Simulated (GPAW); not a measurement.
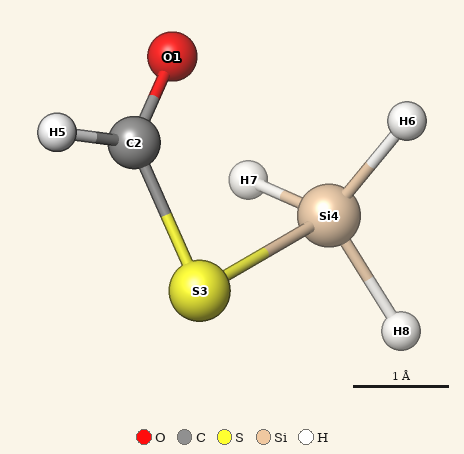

*The structure as given in the input (ball-and-stick view, seen at a tilt; atoms are numbered from 1 in the order of the input).*

Bond lengths as drawn: C–H 1.09 Å, C–O 1.21 Å, C–S 1.71 Å, H–Si 1.45 to 1.46 Å and S–Si 2.21 Å.

Run report: CH$_{4}$OSSi, property calculation (part 1 of 2)

System: CH$_{4}$OSSi, SMILES O=CS[SiH3].
Method: LDA (PW92)/dzp, scalar-relativistic datasets (GPAW 26.7.0).

The geometry comes from this level: GFN2-xTB.

The input (run.py):
```python
import numpy as np
from ase import Atoms
from ase.units import Bohr, Debye
from gpaw import GPAW

# Geometry
positions_bohr = np.array(
              [[  2.026542,  -1.546609,   1.452538],
               [  2.865996,   0.323956,   0.437018],
               [  0.950948,   2.292181,  -1.261128],
               [ -2.236340,  -0.257400,  -0.338072],
               [  4.854631,   0.879346,   0.526893],
               [ -2.540113,  -0.119109,   2.382208],
               [ -1.654984,  -2.647960,  -1.545872],
               [ -4.266680,   1.075613,  -1.653567]])
atoms = Atoms(['O', 'C', 'S', 'Si', 'H', 'H', 'H', 'H'], positions=positions_bohr * Bohr)
atoms.center(vacuum=4.5)

# Ground state
gpaw_calc = GPAW(mode='lcao', basis='dzp', h=0.2, xc='LDA', maxiter=100, txt='-')
atoms.calc = gpaw_calc

energy = atoms.get_potential_energy()
print(f'Energy                  {energy:.5f} eV')
forces = atoms.get_forces()
print('Forces (eV/Ang)')
for symbol, f in zip(atoms.symbols, forces):
    print(f'{symbol:2} {f[0]:9.4f} {f[1]:9.4f} {f[2]:9.4f}')
dipole = atoms.get_dipole_moment() / Debye
print(f'Dipole = {np.linalg.norm(dipole):.3f} D')
homo, lumo = gpaw_calc.get_homo_lumo()
print(f'HOMO: {homo:.3f} eV')
print(f'LUMO = {lumo:.3f} eV')
print(f'Gap: {lumo - homo:.3f} eV')
```

Machine: 1 thread of Arm Neoverse V1, 24 GiB of memory available, shared host.

Command:
```bash
python run.py > run.log
```

Log:
```
__  _  _
 | _ |_)|_||  |
 |__||  | ||/\| - 26.7.0

units:  Angstrom and eV
cores:  1
OpenMP: False

Versions:
  Python: 3.12.14
  ASE:    3.29.0
  Numpy:  2.5.5
  Scipy:  1.18.1
  Libxc:  7.0.0

        _gpaw.cpython-312-aarch64-linux-gnu.so

Input parameters:
  mode=LCAO(),
  basis={'default': 'dzp'},
  h=0.2,
  maxiter=100,
  xc=XC(name='LDA')
        .---------------------------------.
       /|                                 |
      / |                                 |
     /  |                                 |
    /   |                                 |
   /    |                                 |
  /     |                                 |
 *      |                                 |
 |      |                                 |
 |      |         H                       |
 |      |              O C  H             |
 |      |       H Si   S                  |
 |      |                                 |
 |      |         H                       |
 |      .---------------------------------.
 |     /                                 /
 |    /                                 /
 |   /                                 /
 |  /                                 /
 | /                                 /
 |/                                 /
 *---------------------------------*

Atoms  # Å, Bohr magnetons
|   | symbol |        x |        y |        z |    initial magnetic moments |
|---|--------|----------|----------|----------|-----------------------------|
| 0 |      O | 7.830230 | 5.082810 | 6.143680 | ( 0.0000,  0.0000,  0.0000) |
| 1 |      C | 8.274450 | 6.072670 | 5.606290 | ( 0.0000,  0.0000,  0.0000) |
| 2 |      S | 7.261050 | 7.114210 | 4.707670 | ( 0.0000,  0.0000,  0.0000) |
| 3 |     Si | 5.574410 | 5.765030 | 5.196130 | ( 0.0000,  0.0000,  0.0000) |
| 4 |      H | 9.326790 | 6.366570 | 5.653850 | ( 0.0000,  0.0000,  0.0000) |
| 5 |      H | 5.413660 | 5.838210 | 6.635640 | ( 0.0000,  0.0000,  0.0000) |
| 6 |      H | 5.882050 | 4.500000 | 4.556990 | ( 0.0000,  0.0000,  0.0000) |
| 7 |      H | 4.500000 | 6.470430 | 4.500000 | ( 0.0000,  0.0000,  0.0000) |

Unit cell  # Å
| periodic |         x |         y |         z |   lengths |    angles |
|----------|-----------|-----------|-----------|-----------|-----------|
|       no | 13.826790 |  0.000000 |  0.000000 | 13.826790 | 90.000000 |
|       no |  0.000000 | 11.614210 |  0.000000 | 11.614210 | 90.000000 |
|       no |  0.000000 |  0.000000 | 11.135640 | 11.135640 | 90.000000 |

Number of symmetries: 1
Symmetry operations  # r_c * U_cc + t_c -> r_c
|   | kind |            matrix            |
|---|------|------------------------------|
| 0 |  E   |  1, 0, 0,  0, 1, 0,  0, 0, 1 |

BZ-sampling:
  Number of BZ points: 1
  Number of IBZ points: 1

  Monkhorst-Pack size: [1, 1, 1]
  Monkhorst-Pack shift: [0, 0, 0]

K-points  # in reciprocal-cell coordinates
|   |                                coordinates |     weight |
|---|--------------------------------------------|------------|
| 0 | (  0.00000000,   0.00000000,   0.00000000) | 1.00000000 |

basis functions: 72
Spin-components: 1 (collinear spins)
Bands:           19
Projectors:      32
Spin-degeneracy: 2
Datatype:        <class 'float'>

  Storage: CPU
  Wave functions: 10_944 bytes (10_944 per core)

Parallelization:
  kpt:    1
  domain: 1
  band:   1

Density:
  Valence electrons: 24.0
  Components: 1
  Grid points: [68 60 56]
  Charge: 0.0  # |e|

Potential:
  Grid points: [68 60 56]

species:
  O:
    name:    Oxygen
    Z:       8.0
    valence: 6
    core:    2
    charge:  0.0  # [|e|]
    file:    O.LDA.gz
    compensation charges:
      type: gauss
      rc: 0.21  # [Å]
      lmax: 2
    cutoffs:
      filter: 1.17  # [Å]
      core: 0.83  # [Å]
    projectors
    | kind |    occ | energy [eV] | rcut [Å] |
    |------|--------|-------------|----------|
    |   2s |  2.000 |     -23.752 |    0.688 |
    |   2p |  4.000 |      -9.195 |    0.598 |
    |    s |        |       3.459 |    0.688 |
    |    p |        |      18.016 |    0.598 |
    |    d |        |       0.000 |    0.619 |

    LCAO basis set for O:
      Name: dzp
      File: O.dzp.basis.gz
      Number of radial functions: 5
      Number of spherical harmonics: 13
        l=0, rc=4.3438 Bohr: 2s-sz confined orbital
        l=1, rc=5.3906 Bohr: 2p-sz confined orbital
        l=0, rc=2.2969 Bohr: 2s-dz split-valence wave
        l=1, rc=2.8906 Bohr: 2p-dz split-valence wave
        l=2, rc=5.3906 Bohr: d-type Gaussian polarization
      Number of RI-basis functions 0

  C:
    name:    Carbon
    Z:       6.0
    valence: 4
    core:    2
    charge:  0.0  # [|e|]
    file:    C.LDA.gz
    compensation charges:
      type: gauss
      rc: 0.20  # [Å]
      lmax: 2
    cutoffs:
      filter: 1.14  # [Å]
      core: 1.14  # [Å]
    projectors
    | kind |    occ | energy [eV] | rcut [Å] |
    |------|--------|-------------|----------|
    |   2s |  2.000 |     -13.639 |    0.635 |
    |   2p |  2.000 |      -5.414 |    0.635 |
    |    s |        |      13.573 |    0.635 |
    |    p |        |      21.797 |    0.635 |
    |    d |        |       0.000 |    0.635 |

    LCAO basis set for C:
      Name: dzp
      File: C.dzp.basis.gz
      Number of radial functions: 5
      Number of spherical harmonics: 13
        l=0, rc=5.5469 Bohr: 2s-sz confined orbital
        l=1, rc=6.6719 Bohr: 2p-sz confined orbital
        l=0, rc=3.0312 Bohr: 2s-dz split-valence wave
        l=1, rc=3.7500 Bohr: 2p-dz split-valence wave
        l=2, rc=6.6719 Bohr: d-type Gaussian polarization
      Number of RI-basis functions 0

  S:
    name:    Sulfur
    Z:       16.0
    valence: 6
    core:    10
    charge:  0.0  # [|e|]
    file:    S.LDA.gz
    compensation charges:
      type: gauss
      rc: 0.24  # [Å]
      lmax: 2
    cutoffs:
      filter: 1.77  # [Å]
      core: 1.66  # [Å]
    projectors
    | kind |    occ | energy [eV] | rcut [Å] |
    |------|--------|-------------|----------|
    |   3s |  2.000 |     -17.278 |    0.974 |
    |   3p |  4.000 |      -7.106 |    0.979 |
    |    s |        |       9.933 |    0.974 |
    |    p |        |      20.105 |    0.979 |
    |    d |        |       0.000 |    0.900 |

    LCAO basis set for S:
      Name: dzp
      File: S.dzp.basis.gz
      Number of radial functions: 5
      Number of spherical harmonics: 13
        l=0, rc=5.5156 Bohr: 3s-sz confined orbital
        l=1, rc=6.9375 Bohr: 3p-sz confined orbital
        l=0, rc=3.0469 Bohr: 3s-dz split-valence wave
        l=1, rc=3.9375 Bohr: 3p-dz split-valence wave
        l=2, rc=6.9375 Bohr: d-type Gaussian polarization
      Number of RI-basis functions 0

  Si:
    name:    Silicon
    Z:       14.0
    valence: 4
    core:    10
    charge:  0.0  # [|e|]
    file:    Si.LDA.gz
    compensation charges:
      type: gauss
      rc: 0.33  # [Å]
      lmax: 2
    cutoffs:
      filter: 1.86  # [Å]
      core: 2.06  # [Å]
    projectors
    | kind |    occ | energy [eV] | rcut [Å] |
    |------|--------|-------------|----------|
    |   3s |  2.000 |     -10.878 |    1.058 |
    |   3p |  2.000 |      -4.162 |    1.058 |
    |    s |        |      16.334 |    1.058 |
    |    p |        |      23.049 |    1.058 |
    |    d |        |       0.000 |    1.058 |

    LCAO basis set for Si:
      Name: dzp
      File: Si.dzp.basis.gz
      Number of radial functions: 5
      Number of spherical harmonics: 13
        l=0, rc=6.8594 Bohr: 3s-sz confined orbital
        l=1, rc=9.0625 Bohr: 3p-sz confined orbital
        l=0, rc=3.8906 Bohr: 3s-dz split-valence wave
        l=1, rc=5.2344 Bohr: 3p-dz split-valence wave
        l=2, rc=9.0625 Bohr: d-type Gaussian polarization
      Number of RI-basis functions 0

  H:
    name:    Hydrogen
    Z:       1.0
    valence: 1
    core:    0
    charge:  0.0  # [|e|]
    file:    H.LDA.gz
    compensation charges:
      type: gauss
      rc: 0.15  # [Å]
      lmax: 2
    cutoffs:
      filter: 0.85  # [Å]
      core: 0.53  # [Å]
    projectors
    | kind |    occ | energy [eV] | rcut [Å] |
    |------|--------|-------------|----------|
    |   1s |  1.000 |      -6.353 |    0.476 |
    |    s |        |      20.858 |    0.476 |
    |    p |        |       0.000 |    0.476 |

    LCAO basis set for H:
      Name: dzp
      File: H.dzp.basis.gz
      Number of radial functions: 3
      Number of spherical harmonics: 5
        l=0, rc=6.4219 Bohr: 1s-sz confined orbital
        l=0, rc=3.6094 Bohr: 1s-dz split-valence wave
        l=1, rc=6.4219 Bohr: p-type Gaussian polarization
      Number of RI-basis functions 0

Reference energy: -21778.523566  # eV

eigensolver:
  <gpaw.new.lcao.eigensolver.LCAOEigensolver object at 0xfb59eb952900>
density mixing:
  MSR1-Mixer
  Pratt-step length: 0.05
  Maximum mixing coefficient: 0.75
  Old densities: 10
  SVD Regularization: 0.005
  Good broyden scale: 1.0
  Trust region scale: 1.0
  Backstep threshold: 4.0
  History deletion threshold: 6.0
  Fourier metric: weight=20.0, sigma=0.015

occupation numbers:
  # Zero width

FastPoissonSolver using
    Stencil: 6*3+1=19 point O(h^6) finite-difference Laplacian
    FFT axes: []
    FST axes: [np.int64(2), np.int64(1), np.int64(0)]

xc functional:
  name: None
interpolation: tri-quintic # 5. degree polynomial

        .---------------------------------.
       /|                                 |
      / |                                 |
     /  |                                 |
    /   |                                 |
   /    |                                 |
  /     |                                 |
 *      |                                 |
 |      |                                 |
 |      |         H                       |
 |      |              O C  H             |
 |      |       H Si   S                  |
 |      |                                 |
 |      |         H                       |
 |      .---------------------------------.
 |     /                                 /
 |    /                                 /
 |   /                                 /
 |  /                                 /
 | /                                 /
 |/                                 /
 *---------------------------------*
```

Time and hardware: the GPAW run behind this (8 atoms in its input) needed 18 s of wall time on one thread of Arm Neoverse V1. The machine was shared with other jobs, which can slow a run.
